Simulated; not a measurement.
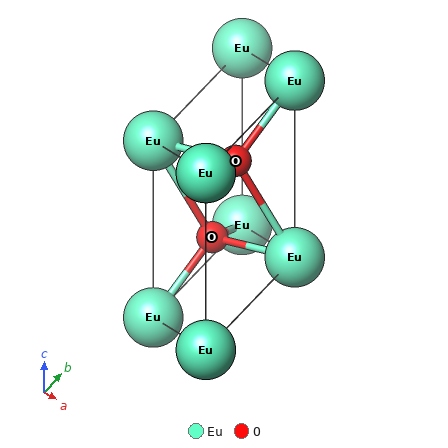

System: EuO₂, space group C2/m (No. 12) (cell built by us, not taken from a database). The picture shows the cell.

The given structure:
```
CELL_PARAMETERS angstrom
3.94854 0.00000 0.00000
-1.97427 3.33139 0.71529
0.00000 1.33243 4.18616
ATOMIC_POSITIONS crystal
Eu 0.00000 0.00000 0.00000
O 0.25636 0.51273 0.23276
O 0.74364 0.48727 0.76724
```

One of the inputs:
```
crystal:
  lattice:
    - [3.9485368074, 0.0, 0.0]
    - [-1.9742684037, 3.3313866854, 0.7152939542]
    - [0.0, 1.3324292802, 4.186160061]
  atoms:
    - { symbol: Eu, position: [0.0, 0.0, 0.0] }
    - { symbol: O, position: [0.2563649415, 0.512729883, 0.2327614918] }
    - { symbol: O, position: [0.7436350585, 0.487270117, 0.7672385082] }
basis:
  ecutwfc: 420
  ecutrho_ratio: 4
kpoints:
  mp_grid: { grid: [10, 10, 6] }
hamiltonian:
  xc: pbe
  hubbard: { sites: [{ species: Eu, l: f, u_eff: 6.0 }] }
scf:
  occupations: { method: gaussian, width: 0.05 }
output:
  forces: true
  stress: true
  eigenvalues: true
  populations: true
  hubbard: { sites: [{ species: Eu, l: f }] }
```

Run as:
```bash
dft run input.yaml --threads 2 --pin off --max-ram 2662MiB --backend cpu --events-out ev --progress --plain --runs-dir out
```

How it was computed, with an electronic-structure code: plane-wave density functional theory, PAW datasets, Gaussian smearing 0.05 eV: magnetic starts at the geometry given; energies counted from the first row's state on a like mesh; signs (u up, d down) over the magnetic atoms in order. Level: PBE, collinear spin. Hubbard U_eff: Eu 6 eV.

PAW set soft_2; wave cutoff 420 eV; k mesh of first row 10×10×6.

What does the calculation give for the energy relative to the first start of each magnetic start? The cases: ferromagnetic (signs u); no spin polarisation.

Among these starts the lowest is ferromagnetic (signs u); no spin polarisation is 2170 meV/atom higher.

| magnetic start | energy relative to the first start (meV/atom) | largest moment (μB) | pressure (GPa) |
| --- | --- | --- | --- |
| ferromagnetic (signs u) | 0 | 5.99 | −11.55 |
| no spin polarisation | 2170 | 0.00 | −13.05 |

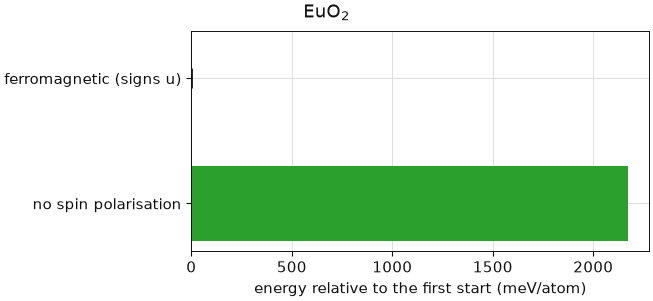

Of two of the runs behind this (PBE+U single point; inputs of 3 atoms), the shorter took 19 s of wall time and the longer 41 s, on 2 threads of Arm Neoverse V2. The hosts were shared with other jobs. The program was a development build.
